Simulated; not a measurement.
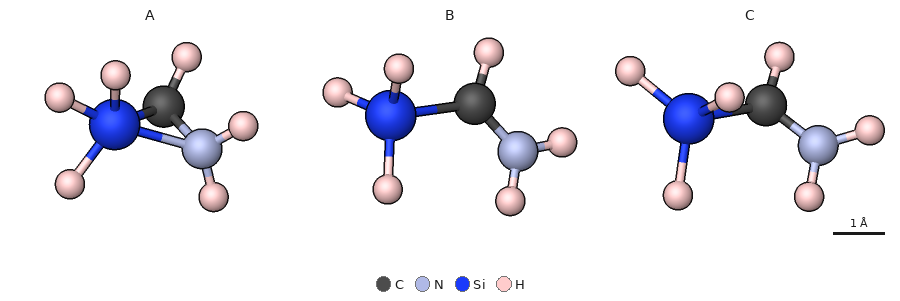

3 geometries from one relaxation of CH6NSi (charge +1), in shuffled order. The picture is a ball-and-stick view, seen at a tilt.

Method: RKS PBE-D4/def2-SVP. Set-up: force threshold 0.03 eV/Å; at most 250 steps.

Question: Put them in the order of the run, from the start to the converged end.

Answer: A, C, B. They are steps 0, 7, 18, at +154.2 kcal/mol, +13.9 kcal/mol relative to the last. After 18 geometry steps the energy has fallen by 154.2 kcal/mol. Largest force component: 3.6 eV/Å at the start, 0.024 eV/Å at the end. The largest move after the best rigid fit is that of an H atom, 1.45 Å. By element the largest moves are H 1.45 Å, C 0.91 Å, Si 0.61 Å, N 0.53 Å. Near-neighbour distances that change, for instance: N–Si 1.850 → 2.886 Å, C–N 1.522 → 1.294 Å, C–Si 1.827 → 1.935 Å, H–Si 1.420 → 1.497 Å. Bond angles that change, for instance: H–Si–H 50.6° → 113.1°, N–C–Si 66.3° → 125.6°, C–Si–H 140.2° → 103.3°.

The run behind this (9 atoms in its input) took 12 s on 2 threads of AMD EPYC 9R45. Launch command: `dft run in.yaml --threads 2 --pin off --events-out ev --progress --plain --max-ram 4352MiB`. The host was shared, so the time is rough. The program was a development build.
